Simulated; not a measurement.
**Run report: WH6ClF, geometry relaxation**

System: WH6ClF.
Method: RKS PBE0-D4/def2-SVP.

The input holds or restrains some coordinates. It belongs to a series of runs on one base structure; here: pulled along the bonds that form and break, towards end A. Figures and captions count atoms from 1; the log counts them from 0 in places.

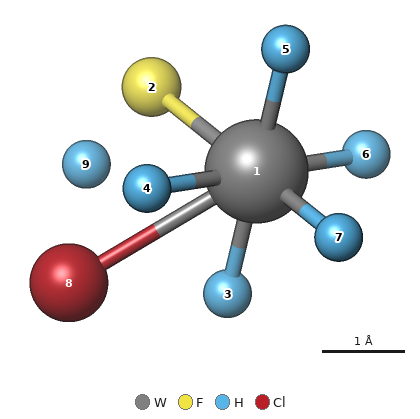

*The starting structure (ball-and-stick view, seen at a tilt; atoms are numbered from 1 in the order of the input). Sticks mark near contacts.*

Bond lengths as drawn: Cl–W 2.69 Å, F–W 2.20 Å and H–W 1.72 Å.

### Summary

- outcome: converged under the restraints of the input
- total energy: −17147.8606 eV
- mean-field energy: −17147.7033 eV
- largest force (length of the vector) at the end, held atoms and coordinates included: 1.288 eV/Å
- hardware: 2 threads of Arm Neoverse V2, 24 GiB of memory available, shared host
- wall time: 32 s (CPU time 62 s)
- peak memory: 0.2 GiB

### Input file
```yaml
crystal:
  periodic: [false, false, false]
  atoms:
    - { symbol: W, position_ang: [0.0, 0.0, 0.0] }
    - { symbol: F, position_ang: [0.0, 0.0, 2.2] }
    - { symbol: H, position_ang: [1.72, 0.0, 0.0] }
    - { symbol: H, position_ang: [0.0, 1.72, 0.0] }
    - { symbol: H, position_ang: [-1.72, 0.0, 0.0] }
    - { symbol: H, position_ang: [0.0, -1.72, 0.0] }
    - { symbol: H, position_ang: [0.0, 0.0, -1.72] }
    - { symbol: Cl, position_ang: [1.7678, 1.8416, 0.8482] }
    - { symbol: H, position_ang: [0.8742, 0.9107, 2.0396] }
basis:
  gaussian: { orbitals: def2-SVP }
hamiltonian:
  xc: pbe0
  dispersion: d4
relax:
  f_tol: 0.15
  max_steps: 25
  restrain:
    - { distance: [0, 7], at: 3.59, k: 30.0 }
    - { distance: [8, 1], at: 2.12, k: 30.0 }
    - { distance: [0, 1], at: 1.85, k: 30.0 }
    - { distance: [8, 7], at: 1.37, k: 30.0 }
output:
  orbitals: {}
```

Run as:
```bash
dft run input.yaml --threads 2 --pin off --max-ram 3072MiB --backend cpu --events-out ev --progress --plain --runs-dir out
```

### Log
```
The last accepted step is kept in [file] (removed where the run ends without a failure and the disk answers)
Engine: dft, aarch64-unknown-linux-gnu
Functional definition: PBE0
  parameter a = 0.25
  parameter kappa = 0.804
  parameter beta = 0.06672455060314922
  exchange = (1 - a)*pbe_x(kappa = kappa, mu = beta*pi^2/3) + a*exact_x
  correlation = pbe_c(beta = beta)
1001 factors; integrals over basis functions are off by at most 3.6e-4 eV
mean field evaluation 1: about -17139.0587 eV, gradient 3.2e1 eV
mean field evaluation 2: about -17132.2129 eV, gradient 6.7e1 eV
mean field evaluation 4: about -17141.4622 eV, gradient 6.7e0 eV
mean field evaluation 8: about -17141.6452 eV, gradient 4.9e-1 eV
mean field evaluation 16: about -17141.6520 eV, gradient 2.1e-2 eV
mean field evaluation 32: about -17141.6520 eV, gradient 2.9e-5 eV
mean field -17141.65204120 eV, -629.9440934849 hartree, gradient 1.9e-5 eV, S^2 0.000000; 6 other end points of the search recorded, 0 dependent functions left out
the calculation of the forces begins
reference -17141.65208609 eV, -629.9440951348 hartree; 23, 23 occupied and 71, 71 virtual orbitals, 1001 factors
relax step   1: F+E_penalty+E_count = -17141.81597780 eV  Δ(F+E_penalty+E_count) = +0.000e0 eV  max|allowed force component| = 5.521e0 eV/Å  E_restraint = 26.99908933 eV  max|allowed force component, restraints' pulls added| = 2.322e1 eV/Å  Δτ_max = 0.0000 Å  (127 SCF iters, accepted)
  distance W 0 - Cl 7 = 2.6900 Å
  distance H 8 - F 1 = 1.2725 Å
  distance W 0 - F 1 = 2.2000 Å
  distance H 8 - Cl 7 = 1.7563 Å
these checks for a lower state are left out or cut short: starts, cluster_reference, orbital_swaps, neighbouring_geometries, increment
1001 factors; integrals over basis functions are off by at most 5.1e-4 eV
mean field evaluation 64: about -17141.6267 eV, gradient 1.9e-5 eV
mean field -17141.62674518 eV, -629.9431638734 hartree, gradient 1.9e-5 eV, S^2 0.000000; 0 other end points of the search recorded, 0 dependent functions left out
[... from here on the field's lines of each further geometry are left out, up to the last ...]
relax step   2: F+E_penalty+E_count = -17141.78853719 eV  Δ(F+E_penalty+E_count) = +2.744e-2 eV  max|allowed force component| = 7.933e0 eV/Å  E_restraint = 12.24619215 eV  max|allowed force component, restraints' pulls added| = 1.747e1 eV/Å  Δτ_max = 0.1944 Å  (62 SCF iters, accepted)
relax step   3: F+E_penalty+E_count = -17143.05713413 eV  Δ(F+E_penalty+E_count) = -1.269e0 eV  max|allowed force component| = 4.834e0 eV/Å  E_restraint = 3.96551198 eV  max|allowed force component, restraints' pulls added| = 9.009e0 eV/Å  Δτ_max = 0.1949 Å  (62 SCF iters, accepted)
relax step   4: F+E_penalty+E_count = -17144.81850025 eV  Δ(F+E_penalty+E_count) = -1.761e0 eV  max|allowed force component| = 2.461e0 eV/Å  E_restraint = 0.26401741 eV  max|allowed force component, restraints' pulls added| = 2.920e0 eV/Å  Δτ_max = 0.1949 Å  (50 SCF iters, accepted)
relax step   5: F+E_penalty+E_count = -17146.43760135 eV  Δ(F+E_penalty+E_count) = -1.619e0 eV  max|allowed force component| = 2.038e0 eV/Å  E_restraint = 0.05199587 eV  max|allowed force component, restraints' pulls added| = 2.038e0 eV/Å  Δτ_max = 0.1947 Å  (41 SCF iters, accepted)
relax step   6: F+E_penalty+E_count = -17147.44139453 eV  Δ(F+E_penalty+E_count) = -1.004e0 eV  max|allowed force component| = 1.596e0 eV/Å  E_restraint = 0.05852876 eV  max|allowed force component, restraints' pulls added| = 9.225e-1 eV/Å  Δτ_max = 0.1947 Å  (40 SCF iters, accepted)
relax step   7: F+E_penalty+E_count = -17147.77303362 eV  Δ(F+E_penalty+E_count) = -3.316e-1 eV  max|allowed force component| = 1.707e0 eV/Å  E_restraint = 0.05889516 eV  max|allowed force component, restraints' pulls added| = 1.087e0 eV/Å  Δτ_max = 0.1949 Å  (37 SCF iters, accepted)
relax step   8: F+E_penalty+E_count = -17147.81906894 eV  Δ(F+E_penalty+E_count) = -4.604e-2 eV  max|allowed force component| = 1.614e0 eV/Å  E_restraint = 0.03942248 eV  max|allowed force component, restraints' pulls added| = 1.153e0 eV/Å  Δτ_max = 0.1948 Å  (34 SCF iters, accepted)
relax step   9: F+E_penalty+E_count = -17147.85705698 eV  Δ(F+E_penalty+E_count) = -3.799e-2 eV  max|allowed force component| = 1.237e0 eV/Å  E_restraint = 0.04245442 eV  max|allowed force component, restraints' pulls added| = 2.404e-1 eV/Å  Δτ_max = 0.0820 Å  (34 SCF iters, accepted)
the calculation of the forces begins
reference -17147.70326952 eV, -630.1664720241 hartree; 23, 23 occupied and 71, 71 virtual orbitals, 1001 factors
relax step  10: F+E_penalty+E_count = -17147.86052141 eV  Δ(F+E_penalty+E_count) = -3.464e-3 eV  max|allowed force component| = 1.149e0 eV/Å  E_restraint = 0.04259983 eV  max|allowed force component, restraints' pulls added| = 4.327e-2 eV/Å  Δτ_max = 0.0357 Å  (34 SCF iters, accepted)
```

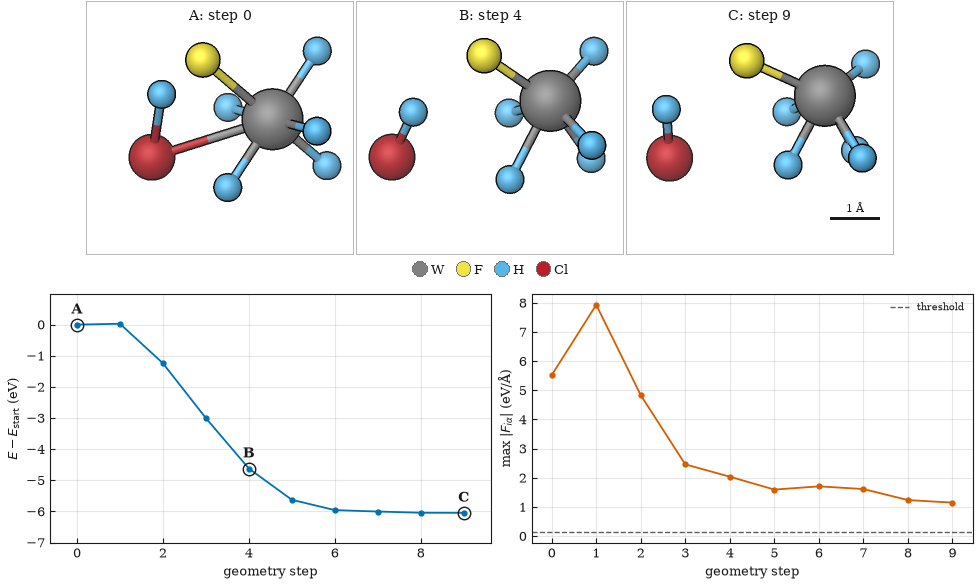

*Frames of the restrained relaxation (ball-and-stick view, seen at a tilt) above the curves, on which the letters mark them (the first geometry is step 0 here and step 1 in the log).*

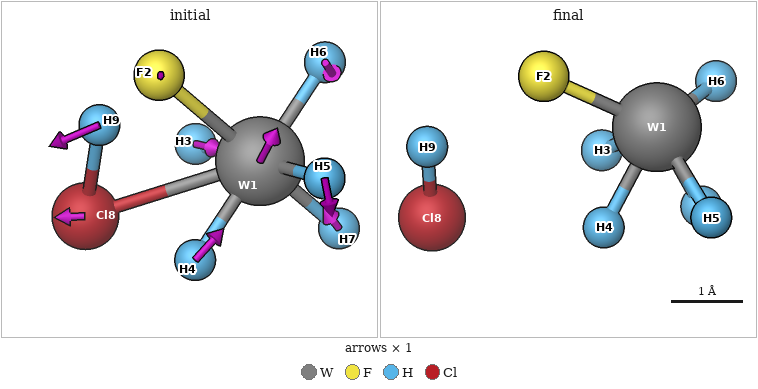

*Before (left) and after (right) the restrained relaxation, at one scale (ball-and-stick view, seen at a tilt). The pink arrows give the displacements, at true length.*

The largest move after the best rigid fit is that of H9, 0.84 Å. Largest moves by element: H 0.84 Å, W 0.70 Å, Cl 0.46 Å, F 0.10 Å. Distances before and after: W1–Cl8 2.690 → 3.613 Å, Cl8–H9 1.756 → 1.330 Å, W1–F2 2.200 → 1.876 Å, W1–H4 1.720 → 1.633 Å. New bonds form: Cl8–H9 (1.76 → 1.33 Å). Bonds break: W1–Cl8 (2.69 → 3.61 Å). Among the angles that change: H3–W1–H5 180.0° → 117.4°, F2–W1–H7 180.0° → 143.0°, F2–W1–H6 90.0° → 122.8°. The energy falls by 6.045 eV in 9 geometry steps. The largest force component goes from 5.5 to 1.1 eV/Å. (Atoms are counted from 1 in the order of the input.)

```
  distance W 0 - Cl 7 = 3.6128 Å
  distance H 8 - F 1 = 2.1151 Å
  distance W 0 - F 1 = 1.8763 Å
  distance H 8 - Cl 7 = 1.3299 Å
1001 factors; integrals over basis functions are off by at most 8.1e-4 eV
mean field -17147.70322887 eV, -630.1664705304 hartree, gradient 1.7e-5 eV, S^2 0.000000; 1 other end points of the search recorded, 0 dependent functions left out
the calculation of the forces begins
reference -17147.70326952 eV, -630.1664720241 hartree; 23, 23 occupied and 71, 71 virtual orbitals, 1001 factors
Total energy: -17147.86056205 eV, -630.1722524181 hartree
Atom 0 at    -0.433945    -0.442533     0.336536 Å, force    -0.611241    -0.657284    -0.924095 eV/Å
Atom 1 at     0.006189    -0.031359     2.113503 Å, force     0.299094     0.293722     0.783270 eV/Å
Atom 2 at     1.100638    -0.040806    -0.062222 Å, force    -0.024434     0.000952     0.011440 eV/Å
Atom 3 at    -0.042608     1.083777    -0.090771 Å, force     0.011237    -0.013102     0.008931 eV/Å
Atom 4 at    -1.685263     0.352114    -0.481073 Å, force    -0.007850    -0.002681    -0.015817 eV/Å
Atom 5 at     0.301359    -1.705487    -0.521370 Å, force    -0.008408    -0.003654     0.001348 eV/Å
Atom 6 at    -0.050250    -0.084250    -1.256247 Å, force    -0.017338     0.001941    -0.016782 eV/Å
Atom 7 at     1.991172     2.113032     1.136829 Å, force    -0.037009    -0.072258     1.148836 eV/Å
Atom 8 at     1.454709     1.507811     2.192614 Å, force     0.395950     0.452363    -0.997132 eV/Å
Dipole moment:    -0.440542    -0.439454     0.314293 e Å
```

### Trajectory as extended XYZ (Å, eV, eV/Å), 10 frames, from step=1 to step=10
```
9
Properties=species:S:1:pos:R:3:forces:R:3 step=1 energy=-17141.81598
W     0.0000    0.0000    0.0000    3.0549   2.8979   5.5214
F     0.0000    0.0000    2.2000    1.8958   1.9841  -1.1967
H     1.7200    0.0000    0.0000    1.4890  -2.5006  -1.6748
H     0.0000    1.7200    0.0000   -2.5311   1.5143  -1.7973
H    -1.7200    0.0000    0.0000   -1.0742  -0.8916  -1.0525
H     0.0000   -1.7200    0.0000   -0.9343  -1.0044  -1.1618
H     0.0000    0.0000   -1.7200    0.1366   0.1230   0.3344
Cl    1.7678    1.8416    0.8482   -0.9882  -1.0049   1.2660
H     0.8742    0.9107    2.0396   -1.0485  -1.1178  -0.2386
9
Properties=species:S:1:pos:R:3:forces:R:3 step=2 energy=-17141.78854
W    -0.0912   -0.0979    0.0607    4.1315   3.7730   7.9325
F    -0.0696   -0.0724    2.1309    0.6514   0.6857  -1.3458
H     1.7287   -0.0298   -0.0190    0.1251  -1.2907  -2.0988
H    -0.0287    1.7287   -0.0197   -1.4743   0.1363  -2.1318
H    -1.7416   -0.0126   -0.0130   -2.1002  -0.0372  -2.0600
H    -0.0130   -1.7415   -0.0144   -0.2906  -2.1952  -2.1065
H     0.0009    0.0006   -1.7101   -0.0969  -0.1109   1.0472
Cl    1.8642    1.9437    0.9827   -2.0028  -2.0466   2.0641
H     0.9924    1.0335    1.9698    1.0569   1.0857  -1.3010
9
Properties=species:S:1:pos:R:3:forces:R:3 step=3 energy=-17143.05713
W    -0.1546   -0.1726    0.1610    2.2103   2.1316   4.8338
F    -0.1555   -0.1620    2.0898    0.0752   0.0987  -0.0754
H     1.7206   -0.0357   -0.0523   -1.4908  -0.0425  -1.5935
H    -0.0392    1.7203   -0.0528   -0.2728  -1.5476  -1.7042
H    -1.7747   -0.0041   -0.0511   -1.5982   1.1893  -2.0140
H    -0.0102   -1.7782   -0.0525    0.9157  -1.9698  -2.2196
H    -0.0031   -0.0036   -1.6854   -0.3960  -0.4452   1.6163
Cl    1.9342    2.0173    1.0816   -1.3289  -1.3764   2.5003
H     1.1244    1.1710    1.9293    1.8854   1.9619  -1.3436
9
Properties=species:S:1:pos:R:3:forces:R:3 step=4 energy=-17144.81850
W    -0.2575   -0.2863    0.2527    0.6410   1.0727  -0.4404
F    -0.2078   -0.2163    2.0974    0.4910   0.4890   1.3605
H     1.6206    0.0043   -0.1000   -2.4018   0.0861  -0.3827
H    -0.0101    1.6168   -0.1075    0.0293  -2.4608  -0.4459
H    -1.8224    0.0826   -0.1292   -0.6088   1.2831  -1.1567
H     0.0639   -1.8412   -0.1424    1.2565  -0.9900  -1.4018
H    -0.0281   -0.0317   -1.6195   -0.1163  -0.2196   1.7175
Cl    2.0356    2.1244    1.2089   -0.3396  -0.3618   1.2518
H     1.2477    1.2998    1.9074    1.0486   1.1012  -0.5024
9
Properties=species:S:1:pos:R:3:forces:R:3 step=5 energy=-17146.43760
W    -0.3120   -0.3295    0.2790    0.1898   0.3016  -0.5632
F    -0.1703   -0.1816    2.1333    0.5914   0.5603   0.7840
H     1.4327    0.0066   -0.1258   -1.9863   0.0347  -0.0930
H    -0.0087    1.4242   -0.1363   -0.0021  -2.0379  -0.1393
H    -1.8330    0.1913   -0.2158    0.0373   0.8112  -0.8256
H     0.1709   -1.8516   -0.2434    0.7748  -0.0331  -0.9116
H    -0.0180   -0.0328   -1.4976   -0.0524  -0.1041   1.2698
Cl    2.0848    2.1754    1.2599   -0.2070  -0.2168   0.7262
H     1.2956    1.3503    1.9142    0.6544   0.6842  -0.2474
9
Properties=species:S:1:pos:R:3:forces:R:3 step=6 energy=-17147.44140
W    -0.3333   -0.3468    0.3420   -0.9359  -0.9169  -1.5959
F    -0.1185   -0.1379    2.1828    0.6582   0.6279   1.1715
H     1.2485    0.0102   -0.1556   -0.8244   0.0917   0.0347
H    -0.0109    1.2332   -0.1741    0.0751  -0.8099  -0.0116
H    -1.7828    0.2698   -0.3268    0.4669   0.2772  -0.2862
H     0.2432   -1.7996   -0.3572    0.2593   0.4546  -0.3200
H    -0.0166   -0.0352   -1.3547   -0.0319  -0.0741   0.6377
Cl    2.0913    2.1826    1.2518   -0.3247  -0.3365   0.7330
H     1.3212    1.3761    1.9596    0.6574   0.6860  -0.3631
9
Properties=species:S:1:pos:R:3:forces:R:3 step=7 energy=-17147.77303
W    -0.4011   -0.4111    0.3694   -0.4395  -0.4654  -1.7066
F    -0.0624   -0.0937    2.1996    0.4525   0.4455   0.4898
H     1.1068    0.0246   -0.1443   -0.1228  -0.1561   0.2742
H    -0.0029    1.0929   -0.1751   -0.1548  -0.1004   0.2390
H    -1.7152    0.3372   -0.4319    0.2565  -0.1166   0.0812
H     0.3016   -1.7289   -0.4694   -0.1217   0.2549   0.0861
H    -0.0357   -0.0689   -1.2703   -0.1396  -0.1442   0.3061
Cl    2.0532    2.1465    1.1686   -0.4817  -0.5069   1.3383
H     1.3977    1.4538    2.1211    0.7511   0.7890  -1.1080
9
Properties=species:S:1:pos:R:3:forces:R:3 step=8 energy=-17147.81907
W    -0.4133   -0.4245    0.3448   -0.6763  -0.6630  -1.1857
F     0.0129   -0.0205    2.1348    0.3263   0.3186   0.6021
H     1.1014   -0.0184   -0.1300   -0.0133  -0.0085   0.0708
H    -0.0508    1.0844   -0.1742    0.0064  -0.0130   0.0730
H    -1.6972    0.3340   -0.4776    0.1191  -0.0837   0.0961
H     0.2876   -1.7173   -0.5166   -0.0722   0.1155   0.0991
H    -0.0929   -0.1348   -1.2901    0.0080   0.0120   0.1228
Cl    2.0169    2.1231    1.1934   -0.3244  -0.3744   1.6144
H     1.4774    1.5264    2.2833    0.6264   0.6966  -1.4926
9
Properties=species:S:1:pos:R:3:forces:R:3 step=9 energy=-17147.85706
W    -0.4325   -0.4408    0.3395   -0.7084  -0.6867  -0.9456
F     0.0044   -0.0237    2.1176    0.3012   0.2803   0.7519
H     1.1002   -0.0331   -0.0540    0.0164  -0.0100  -0.0257
H    -0.0415    1.0815   -0.0981    0.0005   0.0088  -0.0040
H    -1.6816    0.3421   -0.4974    0.0173  -0.0024   0.0397
H     0.2866   -1.7068   -0.5318    0.0093   0.0151   0.0458
H    -0.0582   -0.0969   -1.2583    0.0211   0.0162  -0.0080
Cl    1.9791    2.1329    1.1431   -0.0427  -0.1578   1.2366
H     1.4855    1.4971    2.2072    0.3854   0.5364  -1.0907
9
Properties=species:S:1:pos:R:3:forces:R:3 step=10 energy=-17147.86052
W    -0.4339   -0.4425    0.3365   -0.6112  -0.6573  -0.9241
F     0.0062   -0.0314    2.1135    0.2991   0.2937   0.7833
H     1.1006   -0.0408   -0.0622   -0.0244   0.0010   0.0114
H    -0.0426    1.0838   -0.0908    0.0112  -0.0131   0.0089
H    -1.6853    0.3521   -0.4811   -0.0078  -0.0027  -0.0158
H     0.3014   -1.7055   -0.5214   -0.0084  -0.0037   0.0013
H    -0.0503   -0.0843   -1.2562   -0.0173   0.0019  -0.0168
Cl    1.9912    2.1130    1.1368   -0.0370  -0.0723   1.1488
H     1.4547    1.5078    2.1926    0.3960   0.4524  -0.9971
```

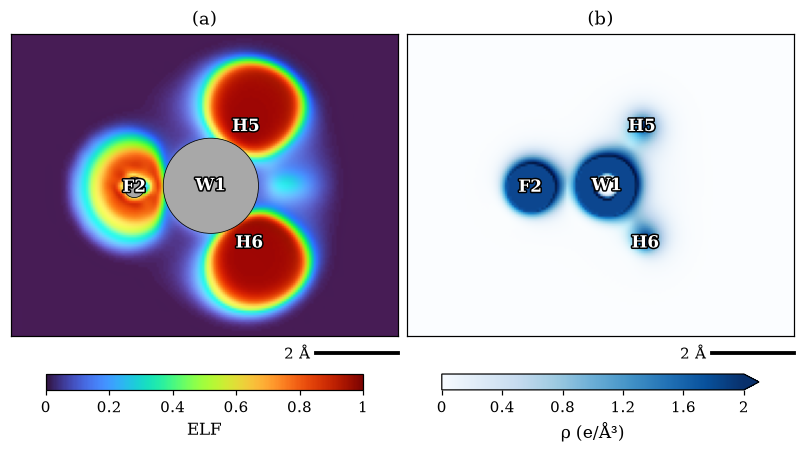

*(a) ELF; (b) total electron density on the plane of atoms F2, W1 and H6. Grey discs, where drawn, cover atomic cores.*

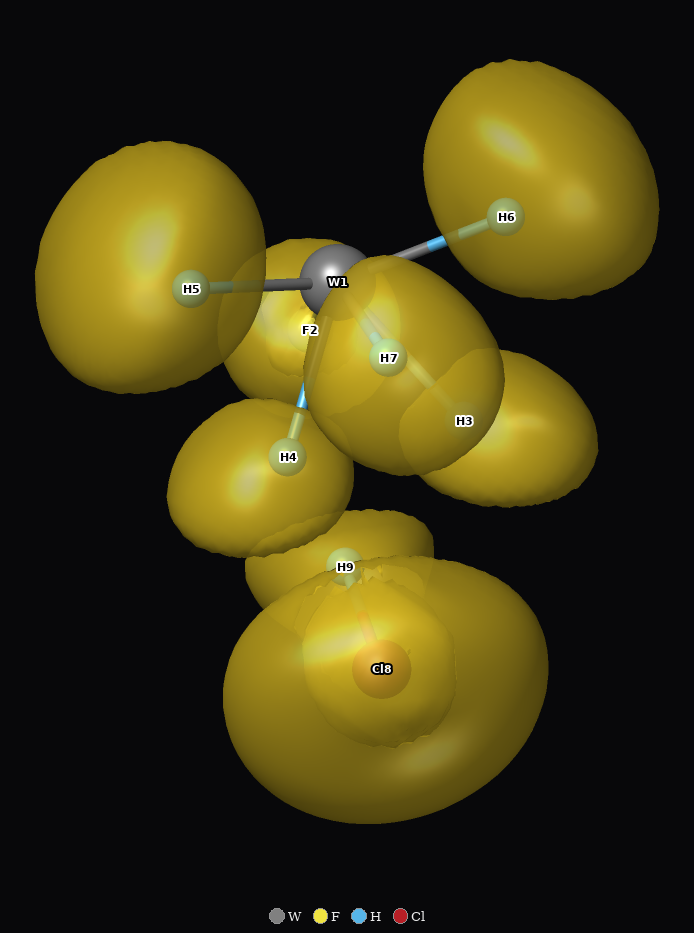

*Isosurface of the ELF at 0.75 (yellow), seen at an oblique angle. Only the valence region is drawn (cores and ρ < 0.01 e/Å³ removed).*

Along the contacts the grid gives the following. W1···Cl8 (3.61 Å): the ELF is only about 0.05 between them; a non-bonded, intermolecular contact. W–F (1.88 Å): the ELF peaks at about 0.85 in the valence shell of F, 0.5 Å from its nucleus, and drops to about 0.25 between the two atoms.

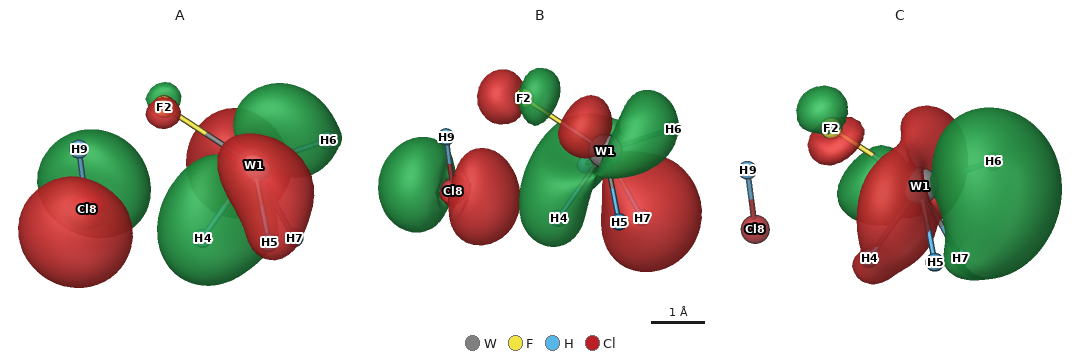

*Three frontier orbitals at ±0.1 Å⁻³ᐟ² (green and red are the two phases).*

A is the HOMO−1 (−8.51 eV). By Hirshfeld shares it lies mainly on W1 (40 %), Cl8 (35 %), H3 (10 %) and H4 (10 %). B is the HOMO (−7.88 eV). By Hirshfeld shares it lies mainly on W1 (40 %), Cl8 (20 %) and H7 (20 %). C is the LUMO (−2.92 eV). Its weight (Hirshfeld) is mainly on W1 (75 %). The HOMO–LUMO gap is 4.96 eV between the orbital energies.
